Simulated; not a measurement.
## Run report: Co, single-point calculation

System: Co (Fd-3m, 2 atoms in the cell).
Method: DFT, LDA, all-electron LAPW, Ueff = 8 eV on Co d.

The run did not end well.

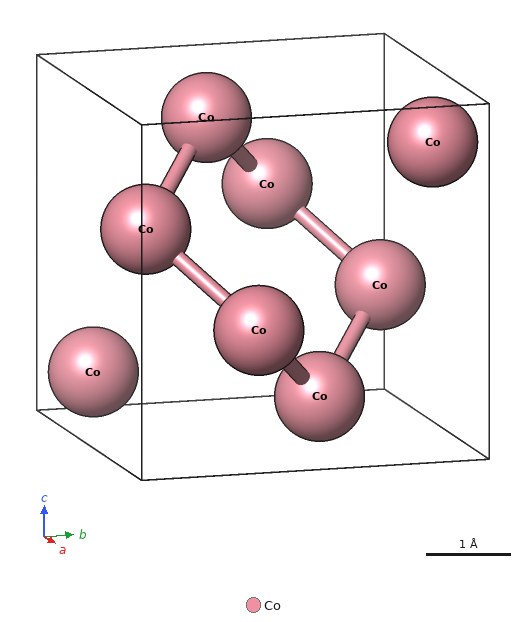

Figure 1. The input geometry (ball-and-stick view of the cell 4 times as large as that of the calculation, set on its symmetry axes, seen slightly off an axis). An atom can appear more than once, as a periodic image. Near neighbours in the periodic cell (some may lie outside the picture): Co has 4 Co at 1.89 Å.

The input:
```yaml
crystal:
  lattice:
    - [0.0, 2.1776173774, 2.1776173774]
    - [2.1776173774, 0.0, 2.1776173774]
    - [2.1776173774, 2.1776173774, 0.0]
  atoms:
    - { symbol: Co, position: [-0.125, -0.125, -0.125], spin: 1.7 }
    - { symbol: Co, position: [0.125, 0.125, 0.125], spin: 1.7 }
magnetization:
  spin_polarized: true
kpoints:
  mp_grid: { grid: [16, 16, 16] }
scf:
  occupations: { method: fermi_dirac, width: 0.1 }
  mixing: { preconditioner: kerker_dos }
hamiltonian:
  xc: lda
  pseudopotentials: { kind: all_electron, lapw: { basis_error: 0.001 } }
  hubbard: { sites: [{ species: Co, l: d, u_eff: 8.0 }], double_counting: fll }
output:
  forces: true
  stress: true
  eigenvalues: true
  populations: true
```

Command:
```bash
dft run input.yaml --threads 1 --pin off --max-ram 3072MiB --backend cpu --events-out ev --progress --plain --runs-dir out
```

Log:
```
Co: projections on atomic orbitals take those of the free atom 1s2 2s2 2p6 3s2 3p6 3d7 4s2, of charge +0.00 (hamiltonian.pseudopotentials.projection_atoms)
LAPW: plane waves up to 12.301 Å⁻¹, error target 1.0e-3 eV per atom; small_component_spin mean_spin; Co in spheres of 0.943 Å, 23 of its electrons in bands, Dirac shells [] (how accurate: hamiltonian.pseudopotentials.lapw.basis_error, Limitations)
Engine: dft, x86_64-unknown-linux-gnu
Pseudopotentials: kind: all_electron
Pseudopotential: Co, LAPW, valence charge 23, lapw/all_electron/scalar/gaussian/Co, Koelling and Harmon's equation, gaussian nucleus
Functional definition: SPW92
  exchange = slater_x
  correlation = pw_c
Crystal: 2 atoms, lattice volume = 20.653 Å³
Basis set: ecut = 576.5392230208313 eV, 645 PW (Γ), exchange–correlation at level 2
Bands: 30, of which v1, the nominal top of the filled ones, is band 23 counted from 1 (22 counted from 0)
Symmetry: 48 space group operations
Space group: Fd-3m (ITA 227), of the structure as read, at distance tolerance 2.7e-5 Å
Magnetic group: BNS 227.128 (UNI 1630), of the structure as read, at distance tolerance 2.7e-5 Å
k-points: 145 of 4096
Non-local potential: Co, projectors of the file, none
Initial density: superposition of atomic densities (chi_scale 0.1, normalization cell)
Starting moments: Σ|m| = 3.4 μB on 2 of 2 sites
Initial wavefunctions: plane waves of lowest kinetic energy (no species holds an atomic orbital)
Functional: x = slater, c = lda
spin=Collinear: DOS-adaptive Kerker preconditioning applied to the charge; magnetization (m = ρ↑ − ρ↓) channel mixes plain (no charge-response kernel on spin).
iter 1 solved again at ethr=3.46e-3 eV; its pass at ethr=1.00e-1 eV (dr2=1.59e0 eV) is discarded
SCF iter   1: F=—  HF=-75692.599745 eV  |F-HF|=—  |Δ(HF+E_count)|=         —  Δρ=4.62e-2 (↑4.62e-2 ↓3.99e-2)  dr2=1.59e0  dr2_m=3.50e-2  M=3.253 μB ∫|m|=3.293 μB  β_m=1.00  ethr=3.46e-3  ⟨swp⟩=2.0  Hψ=52703  notcnv=0
SCF iter   2: F=—  HF=-75692.683894 eV  |F-HF|=—  |Δ(HF+E_count)|=   8.41e-2  Δρ=2.91e-2 (↑2.91e-2 ↓2.46e-2)  dr2=6.74e-1  dr2_m=4.10e-3  M=3.302 μB ∫|m|=3.415 μB  β_m=1.00  ethr=3.46e-3  ⟨swp⟩=2.0  Hψ=24362  notcnv=0
SCF iter   3: F=—  HF=-75692.772472 eV  |F-HF|=—  |Δ(HF+E_count)|=   8.86e-2  Δρ=2.03e-2 (↑2.03e-2 ↓1.90e-2)  dr2=3.90e-1  dr2_m=2.14e-4  M=3.307 μB ∫|m|=3.444 μB  β_m=1.00  ethr=1.46e-3  ⟨swp⟩=2.0  Hψ=25438  notcnv=0
iter 4 solved again at ethr=3.20e-5 eV; its pass at ethr=8.47e-4 eV (dr2=1.47e-2 eV) is discarded
SCF iter   4: F=—  HF=-75692.730843 eV  |F-HF|=—  |Δ(HF+E_count)|=   4.16e-2  Δρ=5.43e-3 (↑5.43e-3 ↓4.31e-3)  dr2=1.47e-2  dr2_m=7.84e-4  M=3.353 μB ∫|m|=3.495 μB  β_m=1.00  ethr=3.20e-5  ⟨swp⟩=2.0  Hψ=41663  notcnv=0
SCF iter   5: F=—  HF=-75692.797025 eV  |F-HF|=—  |Δ(HF+E_count)|=         —  Δρ=4.20e-3 (↑3.70e-3 ↓4.20e-3)  dr2=1.59e-2  dr2_m=9.35e-5  M=3.332 μB ∫|m|=3.485 μB  β_m=0.30  ethr=3.20e-5  ⟨swp⟩=2.1  Hψ=24239  notcnv=0
the basis was enlarged: its passes take 505.6 KiB over the memory plan, 2 of 2 planned eigensolver slots
SCF iter   6: F=—  HF=-75692.828923 eV  |F-HF|=—  |Δ(HF+E_count)|=   3.19e-2  Δρ=2.03e-3 (↑1.48e-3 ↓2.03e-3)  dr2=7.26e-4  dr2_m=1.37e-4  M=3.345 μB ∫|m|=3.502 μB  β_m=1.00  ethr=3.20e-5  ⟨swp⟩=2.0  Hψ=24231  notcnv=0
SCF iter   7: F=—  HF=-75692.858246 eV  |F-HF|=—  |Δ(HF+E_count)|=   2.93e-2  Δρ=1.54e-3 (↑9.97e-4 ↓1.54e-3)  dr2=6.77e-4  dr2_m=4.86e-5  M=3.339 μB ∫|m|=3.502 μB  β_m=0.30  ethr=1.58e-6  ⟨swp⟩=3.0  Hψ=25562  notcnv=0
SCF iter   8: F=—  HF=-75692.880532 eV  |F-HF|=—  |Δ(HF+E_count)|=   2.23e-2  Δρ=1.15e-3 (↑6.65e-4 ↓1.15e-3)  dr2=6.61e-5  dr2_m=1.15e-4  M=3.341 μB ∫|m|=3.508 μB  β_m=1.00  ethr=1.47e-6  ⟨swp⟩=2.5  Hψ=24642  notcnv=0
SCF iter   9: F=—  HF=-75692.900517 eV  |F-HF|=—  |Δ(HF+E_count)|=   2.00e-2  Δρ=1.42e-3 (↑5.10e-4 ↓1.42e-3)  dr2=1.81e-4  dr2_m=4.65e-5  M=3.340 μB ∫|m|=3.512 μB  β_m=1.00  ethr=1.44e-7  ⟨swp⟩=3.0  Hψ=26879  notcnv=0
SCF iter  10: F=—  HF=-75692.918428 eV  |F-HF|=—  |Δ(HF+E_count)|=   1.79e-2  Δρ=1.42e-3 (↑5.98e-4 ↓1.42e-3)  dr2=1.99e-4  dr2_m=3.79e-5  M=3.340 μB ∫|m|=3.516 μB  β_m=1.00  ethr=1.44e-7  ⟨swp⟩=3.0  Hψ=25836  notcnv=0
SCF iter  11: F=—  HF=-75692.934910 eV  |F-HF|=—  |Δ(HF+E_count)|=   1.65e-2  Δρ=1.55e-3 (↑7.19e-4 ↓1.55e-3)  dr2=2.71e-4  dr2_m=3.65e-5  M=3.341 μB ∫|m|=3.520 μB  β_m=1.00  ethr=1.44e-7  ⟨swp⟩=2.5  Hψ=25385  notcnv=0
SCF iter  12: F=—  HF=-75692.952501 eV  |F-HF|=—  |Δ(HF+E_count)|=   1.76e-2  Δρ=3.08e-3 (↑2.17e-3 ↓3.08e-3)  dr2=1.68e-3  dr2_m=4.10e-5  M=3.343 μB ∫|m|=3.526 μB  β_m=1.00  ethr=1.44e-7  ⟨swp⟩=2.5  Hψ=25403  notcnv=0
SCF iter  13: F=—  HF=-75692.965153 eV  |F-HF|=—  |Δ(HF+E_count)|=   1.27e-2  Δρ=1.89e-3 (↑1.11e-3 ↓1.89e-3)  dr2=5.87e-4  dr2_m=2.95e-5  M=3.344 μB ∫|m|=3.529 μB  β_m=1.00  ethr=1.44e-7  ⟨swp⟩=3.0  Hψ=26809  notcnv=0
SCF iter  14: F=—  HF=-75692.978245 eV  |F-HF|=—  |Δ(HF+E_count)|=   1.31e-2  Δρ=1.67e-3 (↑9.01e-4 ↓1.67e-3)  dr2=4.38e-4  dr2_m=2.86e-5  M=3.346 μB ∫|m|=3.533 μB  β_m=1.00  ethr=1.44e-7  ⟨swp⟩=2.7  Hψ=25435  notcnv=0
SCF iter  15: F=—  HF=-75692.990376 eV  |F-HF|=—  |Δ(HF+E_count)|=   1.21e-2  Δρ=1.06e-3 (↑1.06e-3 ↓4.02e-4)  dr2=1.44e-4  dr2_m=2.06e-5  M=3.347 μB ∫|m|=3.535 μB  β_m=0.30  ethr=1.44e-7  ⟨swp⟩=3.0  Hψ=26942  notcnv=0
Mixer restart at iter 15: flushing history
spin-set hold released at iteration 15 (site moments' squared step at or under half its running peak, from the soft ceiling on): the magnetisation degrees of freedom join the quasi-Newton model from the next iteration; the mixer history was flushed
SCF iter  16: F=—  HF=-75693.001095 eV  |F-HF|=—  |Δ(HF+E_count)|=   1.07e-2  Δρ=7.88e-4 (↑7.88e-4 ↓3.61e-4)  dr2=1.84e-5  dr2_m=6.20e-5  M=3.348 μB ∫|m|=3.538 μB  β_m=0.65  ethr=1.44e-7  ⟨swp⟩=2.5  Hψ=25350  notcnv=0
SCF iter  17: F=—  HF=-75693.036185 eV  |F-HF|=—  |Δ(HF+E_count)|=   3.51e-2  Δρ=2.00e-3 (↑2.56e-4 ↓2.00e-3)  dr2=2.48e-4  dr2_m=2.24e-4  M=3.358 μB ∫|m|=3.550 μB  β_m=0.56  ethr=4.00e-8  ⟨swp⟩=3.0  Hψ=27462  notcnv=0
SCF iter  18: F=—  HF=-75693.067689 eV  |F-HF|=—  |Δ(HF+E_count)|=   3.15e-2  Δρ=2.12e-3 (↑4.30e-4 ↓2.12e-3)  dr2=2.55e-4  dr2_m=2.22e-4  M=3.370 μB ∫|m|=3.560 μB  β_m=0.14  ethr=4.00e-8  ⟨swp⟩=3.0  Hψ=29226  notcnv=0
SCF iter  19: F=—  HF=-75693.089733 eV  |F-HF|=—  |Δ(HF+E_count)|=   2.20e-2  Δρ=1.94e-3 (↑3.90e-4 ↓1.94e-3)  dr2=3.02e-4  dr2_m=2.08e-4  M=3.386 μB ∫|m|=3.572 μB  β_m=0.96  ethr=4.00e-8  ⟨swp⟩=3.0  Hψ=28356  notcnv=0
SCF iter  20: F=—  HF=-75693.160813 eV  |F-HF|=—  |Δ(HF+E_count)|=   7.11e-2  Δρ=2.67e-3 (↑7.08e-4 ↓2.67e-3)  dr2=5.37e-4  dr2_m=3.78e-4  M=3.437 μB ∫|m|=3.604 μB  β_m=0.24  ethr=4.00e-8  ⟨swp⟩=3.4  Hψ=29952  notcnv=0
SCF iter  21: F=—  HF=-75693.238738 eV  |F-HF|=—  |Δ(HF+E_count)|=   7.79e-2  Δρ=5.09e-3 (↑2.92e-3 ↓5.09e-3)  dr2=2.49e-3  dr2_m=1.69e-3  M=3.474 μB ∫|m|=3.631 μB  β_m=0.31  ethr=4.00e-8  ⟨swp⟩=3.6  Hψ=29972  notcnv=0
SCF iter  22: F=—  HF=-75693.081982 eV  |F-HF|=—  |Δ(HF+E_count)|=   1.57e-1  Δρ=3.04e-3 (↑1.60e-3 ↓3.04e-3)  dr2=8.74e-4  dr2_m=5.41e-4  M=3.366 μB ∫|m|=3.565 μB  β_m=0.57  ethr=4.00e-8  ⟨swp⟩=4.0  Hψ=32311  notcnv=0
SCF iter  23: F=—  HF=-75692.794904 eV  |F-HF|=—  |Δ(HF+E_count)|=   2.87e-1  Δρ=5.45e-3 (↑2.71e-3 ↓5.45e-3)  dr2=2.31e-3  dr2_m=1.97e-3  M=3.294 μB ∫|m|=3.465 μB  β_m=0.11  ethr=4.00e-8  ⟨swp⟩=4.0  Hψ=35034  notcnv=0
SCF iter  24: F=—  HF=-75692.974489 eV  |F-HF|=—  |Δ(HF+E_count)|=   1.80e-1  Δρ=4.53e-3 (↑1.93e-3 ↓4.53e-3)  dr2=1.73e-3  dr2_m=1.02e-3  M=3.323 μB ∫|m|=3.527 μB  β_m=0.29  ethr=4.00e-8  ⟨swp⟩=4.0  Hψ=31853  notcnv=0
SCF iter  25: F=—  HF=-75693.375733 eV  |F-HF|=—  |Δ(HF+E_count)|=   4.01e-1  Δρ=6.87e-3 (↑3.06e-3 ↓6.87e-3)  dr2=4.99e-3  dr2_m=3.10e-3  M=3.593 μB ∫|m|=3.708 μB  β_m=0.45  ethr=4.00e-8  ⟨swp⟩=4.1  Hψ=36264  notcnv=0
SCF iter  26: F=—  HF=-75693.035394 eV  |F-HF|=—  |Δ(HF+E_count)|=   3.40e-1  Δρ=1.09e-2 (↑3.99e-3 ↓1.09e-2)  dr2=9.96e-3  dr2_m=7.51e-3  M=3.815 μB ∫|m|=3.877 μB  β_m=0.37  ethr=4.00e-8  ⟨swp⟩=4.0  Hψ=34962  notcnv=0  recentre
SCF iter  27: F=—  HF=-75693.361960 eV  |F-HF|=—  |Δ(HF+E_count)|=   3.27e-1  Δρ=4.25e-3 (↑8.91e-4 ↓4.25e-3)  dr2=2.47e-3  dr2_m=1.01e-3  M=3.579 μB ∫|m|=3.692 μB  β_m=0.69  ethr=4.00e-8  ⟨swp⟩=4.0  Hψ=35252  notcnv=0
SCF iter  28: F=—  HF=-75693.348429 eV  |F-HF|=—  |Δ(HF+E_count)|=   1.35e-2  Δρ=3.69e-3 (↑5.54e-4 ↓3.69e-3)  dr2=1.80e-3  dr2_m=7.04e-4  M=3.567 μB ∫|m|=3.683 μB  β_m=0.84  ethr=4.00e-8  ⟨swp⟩=3.0  Hψ=28383  notcnv=0
SCF iter  29: F=—  HF=-75693.271587 eV  |F-HF|=—  |Δ(HF+E_count)|=   7.68e-2  Δρ=2.31e-3 (↑4.15e-4 ↓2.31e-3)  dr2=2.45e-4  dr2_m=2.86e-4  M=3.524 μB ∫|m|=3.651 μB  β_m=0.92  ethr=4.00e-8  ⟨swp⟩=3.6  Hψ=30294  notcnv=0
SCF iter  30: F=—  HF=-75693.358947 eV  |F-HF|=—  |Δ(HF+E_count)|=   8.74e-2  Δρ=2.71e-3 (↑4.07e-4 ↓2.71e-3)  dr2=9.49e-4  dr2_m=3.75e-4  M=3.586 μB ∫|m|=3.693 μB  β_m=0.61  ethr=4.00e-8  ⟨swp⟩=3.8  Hψ=30590  notcnv=0
SCF iter  31: F=—  HF=-75693.324582 eV  |F-HF|=—  |Δ(HF+E_count)|=   3.44e-2  Δρ=2.41e-3 (↑5.42e-4 ↓2.41e-3)  dr2=4.14e-4  dr2_m=3.18e-4  M=3.559 μB ∫|m|=3.673 μB  β_m=0.59  ethr=4.00e-8  ⟨swp⟩=3.0  Hψ=29298  notcnv=0
SCF iter  32: F=—  HF=-75693.350904 eV  |F-HF|=—  |Δ(HF+E_count)|=   2.63e-2  Δρ=2.42e-3 (↑5.20e-4 ↓2.42e-3)  dr2=6.15e-4  dr2_m=3.19e-4  M=3.579 μB ∫|m|=3.688 μB  β_m=0.59  ethr=4.00e-8  ⟨swp⟩=3.0  Hψ=29241  notcnv=0
SCF iter  33: F=—  HF=-75693.344792 eV  |F-HF|=—  |Δ(HF+E_count)|=   6.11e-3  Δρ=2.09e-3 (↑5.19e-4 ↓2.09e-3)  dr2=3.23e-4  dr2_m=2.43e-4  M=3.575 μB ∫|m|=3.684 μB  β_m=0.08  ethr=4.00e-8  ⟨swp⟩=3.0  Hψ=26928  notcnv=0
SCF iter  34: F=—  HF=-75693.359979 eV  |F-HF|=—  |Δ(HF+E_count)|=   1.52e-2  Δρ=1.28e-3 (↑4.28e-4 ↓1.28e-3)  dr2=1.13e-4  dr2_m=8.37e-5  M=3.592 μB ∫|m|=3.695 μB  β_m=0.21  ethr=4.00e-8  ⟨swp⟩=3.0  Hψ=28716  notcnv=0
SCF iter  35: F=—  HF=-75693.373155 eV  |F-HF|=—  |Δ(HF+E_count)|=   1.32e-2  Δρ=7.71e-4 (↑4.40e-4 ↓7.71e-4)  dr2=5.44e-5  dr2_m=3.67e-5  M=3.618 μB ∫|m|=3.715 μB  β_m=0.87  ethr=4.00e-8  ⟨swp⟩=3.0  Hψ=29203  notcnv=0
SCF iter  36: F=—  HF=-75693.376010 eV  |F-HF|=—  |Δ(HF+E_count)|=   2.85e-3  Δρ=4.67e-4 (↑1.68e-4 ↓4.67e-4)  dr2=1.45e-5  dr2_m=1.68e-5  M=3.654 μB ∫|m|=3.742 μB  β_m=0.87  ethr=4.00e-8  ⟨swp⟩=3.0  Hψ=29272  notcnv=0
SCF iter  37: F=—  HF=-75693.376774 eV  |F-HF|=—  |Δ(HF+E_count)|=   7.65e-4  Δρ=6.79e-5 (↑3.89e-5 ↓6.79e-5)  dr2=7.91e-7  dr2_m=1.84e-7  M=3.642 μB ∫|m|=3.733 μB  β_m=0.76  ethr=3.16e-8  ⟨swp⟩=3.0  Hψ=26949  notcnv=0
SCF iter  38: F=—  HF=-75693.376774 eV  |F-HF|=—  |Δ(HF+E_count)|=   5.30e-7  Δρ=3.64e-5 (↑2.46e-5 ↓3.64e-5)  dr2=3.13e-7  dr2_m=5.04e-8  M=3.642 μB ∫|m|=3.733 μB  β_m=0.70  ethr=1.72e-9  ⟨swp⟩=3.0  Hψ=26239  notcnv=0
iter 39 did not close the SCF: its close was put off for a basis of augmented plane waves that was refined there (scf_convergence_deferred on its scf_iter line)
SCF iter  39: F=-75693.376778 eV  HF=-75693.376778 eV  |F-HF|=1.24e-8  |Δ(HF+E_count)|=   3.80e-6  Δρ=7.76e-6 (↑7.76e-6 ↓7.10e-6)  dr2=2.23e-8  dr2_m=1.56e-9  M=3.643 μB ∫|m|=3.734 μB  β_m=0.85  ethr=6.81e-10  ⟨swp⟩=2.5  Hψ=25374  notcnv=0
SCF iter  40: F=—  HF=-75693.377353 eV  |F-HF|=—  |Δ(HF+E_count)|=         —  Δρ=2.17e-6 (↑2.17e-6 ↓1.88e-6)  dr2=2.09e-9  dr2_m=8.22e-11  M=3.643 μB ∫|m|=3.734 μB  β_m=0.85  ethr=4.84e-11  ⟨swp⟩=3.5  Hψ=26228  notcnv=0
the basis was enlarged: its passes take 1.2 MiB over the memory plan, 2 of 2 planned eigensolver slots
SCF iter  41: F=—  HF=-75693.377355 eV  |F-HF|=—  |Δ(HF+E_count)|=   2.80e-6  Δρ=5.45e-6 (↑3.05e-6 ↓5.45e-6)  dr2=1.82e-9  dr2_m=3.01e-9  M=3.643 μB ∫|m|=3.734 μB  β_m=0.93  ethr=1.46e-11 (applied; sched 4.54e-12)  ⟨swp⟩=2.8  Hψ=24650  notcnv=0
SCF iter  42: F=-75693.377356 eV  HF=-75693.377356 eV  |F-HF|=1.22e-8  |Δ(HF+E_count)|=   1.69e-7  Δρ=2.32e-6 (↑1.17e-6 ↓2.32e-6)  dr2=2.31e-10  dr2_m=4.80e-10  M=3.643 μB ∫|m|=3.734 μB  ethr=1.51e-11 (applied; sched 3.95e-12)  ⟨swp⟩=2.6  Hψ=25252  notcnv=0
SCF 1 converged in 42 iterations: F = -75693.377356 eV  dr2 = 2.31e-10
Symmetry: 8 space group operations
k-points: 554 of 4096
Initial density: read from a saved state, or passed on in memory by an earlier SCF of this step, an earlier step, the calling program or the single point that the run made first
Starting moments: Σ|m| = 3.4 μB on 2 of 2 sites; this step starts from the density that it was given
Initial wavefunctions: those read from a saved state, or passed on in memory by an earlier step or the calling program
spin=Collinear: DOS-adaptive Kerker preconditioning applied to the charge; magnetization (m = ρ↑ − ρ↓) channel mixes plain (no charge-response kernel on spin).
iter 1 solved again at ethr=1.00e-12 eV; its pass at ethr=2.17e-6 eV (dr2=1.72e-10 eV) is discarded
SCF iter   1: F=—  HF=-75693.377356 eV  |F-HF|=—  |Δ(HF+E_count)|=         —  Δρ=2.33e-6 (↑1.16e-6 ↓2.33e-6)  dr2=2.23e-10  dr2_m=4.81e-10  M=3.643 μB ∫|m|=3.734 μB  ethr=1.79e-11 (applied; sched 1.00e-12)  ⟨swp⟩=4.1  Hψ=241285  notcnv=0  reapply=1
the basis was enlarged: its passes take 1.2 MiB over the memory plan, 2 of 2 planned eigensolver slots
```

Outcome:

| quantity | value |
| --- | --- |
| outcome | stopped at the time limit |
| space group (tolerance 0.01 Å) | Fd-3m (227) |
| hardware | 1 thread of AMD EPYC (Zen 5), 32 GiB of memory available, shared host |
| wall time | 3.9 min |
| peak memory | 3.1 GiB |

Settings chosen away from the usual ones: scf.mixing.preconditioner = "kerker_dos", hamiltonian.hubbard = {"sites": [{"species": "Co", "l": "d", "u_eff": 8.0}], "double_counting": "fll"}. The run was cut off by its time limit, so the output is incomplete.
